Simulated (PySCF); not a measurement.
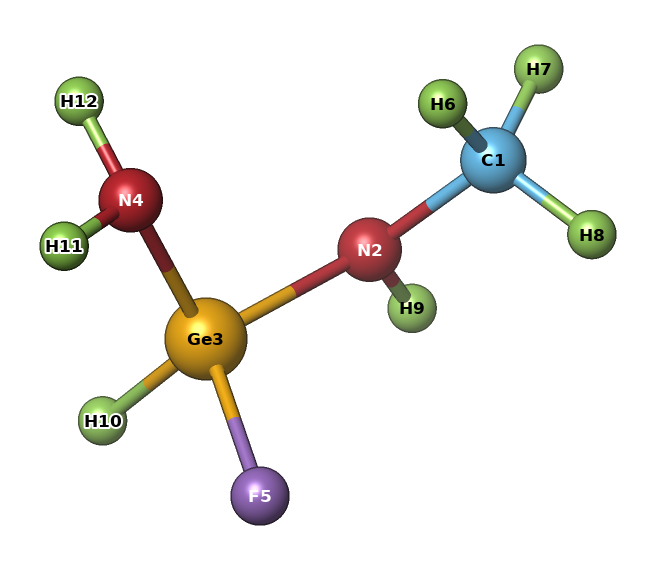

The geometry was computed by an optimisation with GFN2-xTB. No frequency run is at hand to confirm it as a minimum. Level of theory: delta-SCF UKS SCAN, pcX-2 on the ionised atom, pcseg-1 elsewhere, spin-free X2C (PySCF 2.14.0).

Give the core-electron binding energies (to vacuum) of C1 1s, N2 1s, N4 1s, F5 1s.

```json
{"atom": "C1", "level": "1s", "binding energy (eV)": "291.5"}
{"atom": "N2", "level": "1s", "binding energy (eV)": "404.6"}
{"atom": "N4", "level": "1s", "binding energy (eV)": "404.8"}
{"atom": "F5", "level": "1s", "binding energy (eV)": "690.5"}
```

The geometry is semi-empirical. Around Ge such bond lengths and angles can be off by a tenth of an ångström or more and by several degrees, and values that hang on the shape move with them.

The PySCF run behind this (12 atoms in its input) took 39 s on one thread of Arm Neoverse V1, with a peak memory of 0.6 GiB. The host was shared, so the time is rough.
